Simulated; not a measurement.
## Be: geometry relaxation

The run: geometry relaxation of Be (1 atom in the cell). Method and program: DFT, PBE, PAW with the program's default frozen-core files, scalar-relativistic, no spin polarisation.

The structure was built on a prototype by a generator; it need not be a known phase. It belongs to a series of runs on one base structure; here: cell relaxed at zero pressure. Figures and captions count atoms from 1; the log counts them from 0 in places.

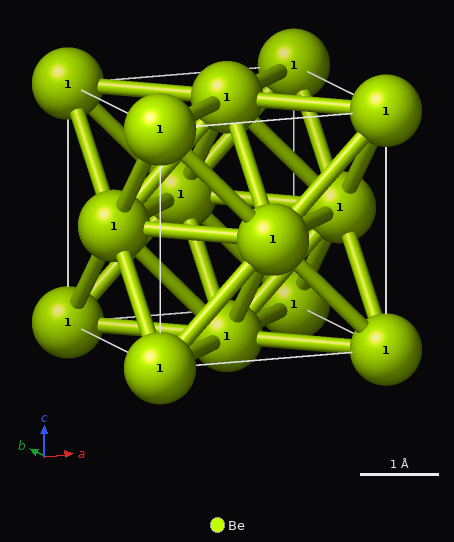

**Figure 1.** The input geometry (ball-and-stick view of the cell 4 times as large as that of the calculation, set on its symmetry axes, seen slightly off an axis; atoms are numbered from 1 in the order of the input). An atom can appear more than once, as a periodic image.

Summary

- outcome: converged
- space group (tolerance 0.01 Å): Fm-3m (225)
- electrons treated: 2
- free energy: −92.6835 eV
- Fermi energy: 8.652 eV
- pressure: 0.00 GPa
- final volume: 7.87 Å³
- largest force (length of the vector) at the end: under 0.001 eV/Å
- final cell: a = 2.233 Å, b = 2.233 Å, c = 2.233 Å, α = 60.00°, β = 60.00°, γ = 60.00°
- hardware: 1 thread of Intel Xeon (Sapphire Rapids), 64 GiB of memory available, shared host
- wall time: 2.5 s
- peak memory: 0.35 GiB

Input file
```yaml
crystal:
  lattice:
    - [0.0, 1.5814258346, 1.5814258346]
    - [1.5814258346, 0.0, 1.5814258346]
    - [1.5814258346, 1.5814258346, 0.0]
  atoms:
    - { symbol: Be, position: [0.0, 0.0, 0.0] }
kpoints:
  mp_grid: { grid: [21, 21, 21] }
scf:
  occupations: { method: fermi_dirac, width: 0.08 }
hamiltonian:
  xc: pbe
  pseudopotentials: { kind: paw }
output:
  forces: true
  stress: true
relax:
  f_tol: 0.005
  max_steps: 40
  cell: {}
```

Run as:
```bash
dft run input.yaml --threads 1 --pin off --max-ram 3584MiB --backend cpu --events-out ev --progress --plain --runs-dir out
```

Output
```
Engine: dft, x86_64-unknown-linux-gnu
Pseudopotentials: kind: paw
Pseudopotential: Be, paw, valence charge 2, recommended cutoff 420 eV (normal), Be.paw
Functional definition: PBE
  parameter kappa = 0.804
  parameter beta = 0.06672455060314922
  exchange = pbe_x(kappa = kappa, mu = beta*pi^2/3)
  correlation = pbe_c(beta = beta)
Crystal: 1 atoms, lattice volume = 7.910 Å³
Basis set: ecut = 420 eV, 169 PW (Γ), exchange–correlation on 30×30×30 points (8 copies of the dense FFT grid, shifted against one another)
Bands: 5, of which v1, the nominal top of the filled ones, is band 1 counted from 1 (0 counted from 0)
Symmetry: 48 space group operations
Space group: Fm-3m (ITA 225), of the structure as read, at distance tolerance 2.0e-5 Å
k-points: 286 of 9261
Non-local potential: Be, projectors of the file, l = 0: 2, l = 1: 2, l = 2: 1
PAW form: soft (Blöchl's): semilocal exchange-correlation on the pseudo side does not see the compensation charge
PAW one-centre angular grid: Be, 110 points (default); XC on 64 Gauss nodes
Initial density: superposition of atomic densities (neutral atoms: chi_scale 0, normalization atom), corrected by the library's trained network
Initial wavefunctions: pseudopotential atomic-orbital guess
Functional: x = pbe(κ = 0.804, μ = 0.2195149727645171), c = pbe(β = 0.06672455060314922)
SCF iter   1: F=—  HF=-92.683420 eV  |F-HF|=—  |Δ(HF+E_count)|=         —  Δρ=1.29e-3  dr2=5.81e-5  ethr=1.77e-3  ⟨swp⟩=4.8  Hψ=13313  notcnv=0
preconditioner: auto → none  [metal: Δε(μ)=0.166 eV  Ē_g=18.553 eV  σ=0.080 eV  W_gap=0.46  n_scr=0 (ndim 8)  ℏωp=18.7 eV  f_vac=0.000  D(μ)=0.11/eV (n_scr^D=0)]
SCF iter   2: F=—  HF=-92.683442 eV  |F-HF|=—  |Δ(HF+E_count)|=   2.22e-5  Δρ=6.61e-4  dr2=1.54e-5  ethr=2.91e-6  ⟨swp⟩=1.4  Hψ=3842  notcnv=0
iter 3 did not close the SCF: its close was put off for the readings that it lacked (scf_convergence_deferred on its scf_iter line)
SCF iter   3: F=-92.683427 eV  HF=-92.683428 eV  |F-HF|=3.03e-9  |Δ(HF+E_count)|=   1.45e-5  Δρ=6.19e-6  dr2=1.85e-9  ethr=7.68e-7  ⟨swp⟩=1.0  Hψ=1446  notcnv=0
iter 4 did not close the SCF: its close was put off for the readings that it lacked (scf_convergence_deferred on its scf_iter line)
SCF iter   4: F=-92.683427 eV  HF=-92.683427 eV  |F-HF|=1.66e-11  |Δ(HF+E_count)|=   1.64e-8  Δρ=1.01e-6  dr2=2.34e-11  ethr=9.25e-11  ⟨swp⟩=2.0  Hψ=1755  notcnv=0
iter 5 did not close the SCF: its close was put off for the readings that it lacked (scf_convergence_deferred on its scf_iter line)
SCF iter   5: F=-92.683427 eV  HF=-92.683427 eV  |F-HF|=4.41e-13  |Δ(HF+E_count)|=  1.82e-11  Δρ=1.22e-7  dr2=2.52e-13  ethr=1.17e-12  ⟨swp⟩=2.0  Hψ=1736  notcnv=0
SCF iter   6: F=-92.683427 eV  HF=-92.683427 eV  |F-HF|=2.84e-14  |Δ(HF+E_count)|=  4.69e-13  Δρ=1.50e-8  dr2=4.85e-15  ethr=1.00e-12  ⟨swp⟩=1.0  Hψ=3448  notcnv=0
SCF 1 converged in 6 iterations: F = -92.683427 eV  dr2 = 4.85e-15
  greatest PAW one-centre occupation: 0.351 electrons in one spin orbital (limit 2), on the Be atom at site 0 (counted from 0), in its partial waves of l = 0
relax step   1: F+E_penalty+E_count = -92.68342749 eV  Δ(F+E_penalty+E_count) = +0.000e0 eV  max|allowed force component| = 0.000e0 eV/Å  Δτ_max = 0.0000 Å  P = -0.537 GPa  Ω = 7.910 Å³  (6 SCF iters, dr2 threshold 1.00e-7 eV, accepted)
Crystal: 1 atoms, lattice volume = 7.891 Å³
Initial density: handed on by an earlier stage of this run
Initial wavefunctions: those handed on with the density
iter 1 solved again at ethr=2.61e-9 eV; its pass at ethr=3.10e-3 eV (dr2=5.23e-8 eV) is discarded
SCF iter   1: F=—  HF=-92.683460 eV  |F-HF|=—  |Δ(HF+E_count)|=         —  Δρ=4.85e-5  dr2=5.25e-8  ethr=2.61e-9  ⟨swp⟩=2.6  Hψ=14370  notcnv=0
preconditioner: auto → none  [metal: Δε(μ)=0.167 eV  Ē_g=18.584 eV  σ=0.080 eV  W_gap=0.46  n_scr=0 (ndim 8)  ℏωp=18.7 eV  f_vac=0.000  D(μ)=0.11/eV (n_scr^D=0)]
SCF iter   2: F=-92.683480 eV  HF=-92.683480 eV  |F-HF|=6.23e-8  |Δ(HF+E_count)|=   2.05e-5  Δρ=2.42e-5  dr2=1.25e-8  ethr=2.61e-9  ⟨swp⟩=1.7  Hψ=3911  notcnv=0
SCF 2 converged in 2 iterations: F = -92.683480 eV  dr2 = 1.25e-8
relax step   2: F+E_penalty+E_count = -92.68348002 eV  Δ(F+E_penalty+E_count) = -5.254e-5 eV  max|allowed force component| = 0.000e0 eV/Å  Δτ_max = 0.0000 Å  P = -0.260 GPa  Ω = 7.891 Å³  energy of the carried Pulay correction = +5.970e-6 eV  (2 SCF iters, dr2 threshold 1.00e-7 eV, accepted)
Crystal: 1 atoms, lattice volume = 7.874 Å³
iter 1 solved again at ethr=5.28e-9 eV; its pass at ethr=3.10e-3 eV (dr2=1.06e-7 eV) is discarded
SCF iter   1: F=—  HF=-92.683479 eV  |F-HF|=—  |Δ(HF+E_count)|=         —  Δρ=6.97e-5  dr2=1.06e-7  ethr=5.28e-9  ⟨swp⟩=2.1  Hψ=14225  notcnv=0
preconditioner: auto → none  [metal: Δε(μ)=0.167 eV  Ē_g=18.613 eV  σ=0.080 eV  W_gap=0.46  n_scr=0 (ndim 8)  ℏωp=18.7 eV  f_vac=0.000  D(μ)=0.11/eV (n_scr^D=0)]
SCF iter   2: F=-92.683499 eV  HF=-92.683500 eV  |F-HF|=1.26e-7  |Δ(HF+E_count)|=   2.07e-5  Δρ=3.49e-5  dr2=2.56e-8  ethr=5.00e-9  ⟨swp⟩=1.8  Hψ=3950  notcnv=0
SCF 3 converged in 2 iterations: F = -92.683499 eV  dr2 = 2.56e-8
  greatest PAW one-centre occupation: 0.352 electrons in one spin orbital (limit 2), on the Be atom at site 0 (counted from 0), in its partial waves of l = 0
relax step   3: F+E_penalty+E_count = -92.68349942 eV  Δ(F+E_penalty+E_count) = -1.940e-5 eV  max|allowed force component| = 0.000e0 eV/Å  Δτ_max = 0.0000 Å  P = +0.003 GPa  Ω = 7.874 Å³  energy of the carried Pulay correction = +1.156e-5 eV  (2 SCF iters, dr2 threshold 1.00e-7 eV, accepted)
Initial wavefunctions: pseudopotential atomic-orbital guess (no wavefunctions were taken with the density)
iter 1 solved again at ethr=2.37e-9 eV; its pass at ethr=3.10e-3 eV (dr2=4.74e-8 eV) is discarded
SCF iter   1: F=—  HF=-92.683468 eV  |F-HF|=—  |Δ(HF+E_count)|=         —  Δρ=3.64e-5  dr2=2.68e-8  ethr=2.37e-9  ⟨swp⟩=3.2  Hψ=17741  notcnv=0
preconditioner: auto → none  [metal: Δε(μ)=0.167 eV  Ē_g=18.614 eV  σ=0.080 eV  W_gap=0.46  n_scr=0 (ndim 8)  ℏωp=18.7 eV  f_vac=0.000  D(μ)=0.11/eV (n_scr^D=0)]
SCF iter   2: F=—  HF=-92.683489 eV  |F-HF|=—  |Δ(HF+E_count)|=   2.10e-5  Δρ=1.84e-5  dr2=6.67e-9  ethr=1.34e-9  ⟨swp⟩=2.0  Hψ=1718  notcnv=0
SCF iter   3: F=-92.683489 eV  HF=-92.683489 eV  |F-HF|=4.58e-12  |Δ(HF+E_count)|=   2.71e-8  Δρ=4.36e-7  dr2=4.00e-12  ethr=1.00e-12  ⟨swp⟩=3.4  Hψ=4467  notcnv=0
SCF 4 converged in 3 iterations: F = -92.683489 eV  dr2 = 4.00e-12
relax step   4: F+E_penalty+E_count = -92.68348895 eV  Δ(F+E_penalty+E_count) = +1.048e-5 eV  max|allowed force component| = 0.000e0 eV/Å  Δτ_max = 0.0000 Å  P = +0.004 GPa  Ω = 7.874 Å³  stress off target by 3.89e-3 GPa  SCF on the basis re-selected at this cell (its energy is not comparable with the rows above)  (3 SCF iters)
```

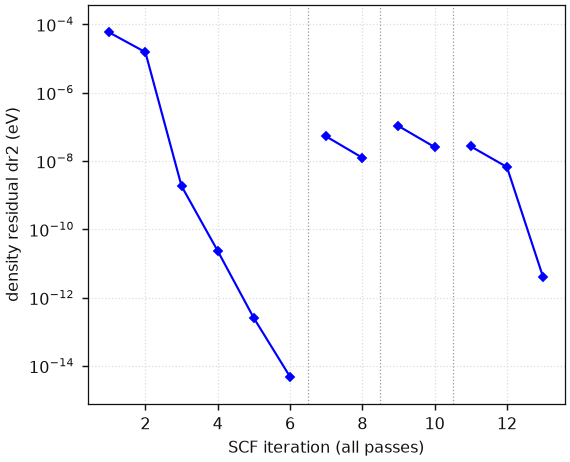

**Figure 2.** Convergence of the self-consistent field: density residual dr2 against the SCF iteration. The dotted lines part the SCF passes of the relaxation: geometry steps, rejected trials and re-solves on a re-selected basis. The passes take 6, 2, 2 and 3 iterations.

```
basis re-selected at this cell: Δ(F+E_penalty+E_count) = +1.048e-5 eV, ΔP = +0.001 GPa vs the last step (what re-selecting the basis moved, of the pressure what is left beyond the Pulay correction that the steps carried, after the strain that the cell walked since its last selection, with what the two solves' SCF thresholds leave and, on support functions, any second-order correction that the steps lacked; it is no measure of the basis error at this ecutwfc). This SCF's stress stands 3.89e-3 GPa from its target on what of the cell is left free (relax.cell.stress_tol is 5.00e-2 GPa) and its largest allowed force component is 0.00e0 eV/Å (relax.f_tol is 5.00e-3 eV/Å): within both
SCF converged after 3 iterations
Free energy (F): -92.683489 eV
Harris-Foulkes:  -92.683489 eV  (|F-HF|=4.58e-12)
Internal energy: -92.681075 eV  (E = F + TS)
E sigma→0 (E₀):  -92.682282 eV
Entropy (-TS):   -0.002414 eV (-2.414 meV/atom)
Fermi energy:    8.651676 eV
--- Per-component energies (eV) ---
  E_band       = 6.270141
  E_kinetic    = 21.249597
  E_local      = 2.892388  (includes V_loc(G=0)·N_el)
  E_nonlocal   = 4.333688
  E_hartree    = 0.022276
  E_xc         = -19.807508
  E_vxc        = -20.837883  (∫ρ·V_xc dr)
  E_paw        = -59.560137  (= ΣΔE_a)
  E_vpaw       = -1.412202  (= ΣTr[D̂ρ^β])
  E_aug_tail   = -0.000001  (compensation charges beyond the density's cutoff)
  E_ewald      = -41.811378
  E_smearing   = -0.002414  (= −TS)
  E_closure    = 0.000000  (closes the sum)
  Σ components = -92.683489   (vs F -92.683489, Δ=0.00e0)
--- Forces (eV/Å), atoms counted from 1 ---
  atom   1  Be     0.00000000     0.00000000     0.00000000
  max |Σ_I F_I| component: 8.22e-33 eV/Å
--- Stress (GPa, compression-positive) ---
        0.003892       0.000000      -0.000000
        0.000000       0.003892       0.000000
        0.000000       0.000000       0.003892
  P = ⅓ Tr σ = 0.0039 GPa (0.039 kbar)
--- Relaxed structure (3 steps of the walk, 3 accepted, 1 SCFs on fresh bases) ---
  F+E_penalty+E_count = -92.68348895 eV   max|allowed force component| = 0.000e0 eV/Å   (the final SCF, on the basis selected at the relaxed cell)
  cell:  # Å, volume = 7.8737 Å³
    - [1.2228892878949416e-33, 1.5790053139985696, 1.5790053139985696]
    - [1.5790053139985696, 2.127317823733909e-33, 1.5790053139985696]
    - [1.5790053139985696, 1.5790053139985696, 1.006335976496879e-33]
  atoms:
    - { symbol: Be, position: [0.0, 0.0, 0.0] }
```

Trajectory as extended XYZ (Å, eV, eV/Å), 4 frames, from step=1 to step=4
```
1
Lattice="0.0000 1.5814 1.5814 1.5814 0.0000 1.5814 1.5814 1.5814 0.0000" Properties=species:S:1:pos:R:3:forces:R:3 step=1 energy=-92.68343 pressure_GPa=-0.54
Be    0.0000    0.0000    0.0000    0.0000   0.0000   0.0000
1
Lattice="0.0000 1.5802 1.5802 1.5802 0.0000 1.5802 1.5802 1.5802 0.0000" Properties=species:S:1:pos:R:3:forces:R:3 step=2 energy=-92.68348 pressure_GPa=-0.26
Be    0.0000    0.0000    0.0000    0.0000   0.0000   0.0000
1
Lattice="0.0000 1.5790 1.5790 1.5790 0.0000 1.5790 1.5790 1.5790 0.0000" Properties=species:S:1:pos:R:3:forces:R:3 step=3 energy=-92.68350 pressure_GPa=0.00
Be    0.0000    0.0000    0.0000    0.0000   0.0000   0.0000
1
Lattice="0.0000 1.5790 1.5790 1.5790 0.0000 1.5790 1.5790 1.5790 0.0000" Properties=species:S:1:pos:R:3:forces:R:3 step=4 energy=-92.68349 pressure_GPa=0.00
Be    0.0000    0.0000    0.0000    0.0000   0.0000   0.0000
```
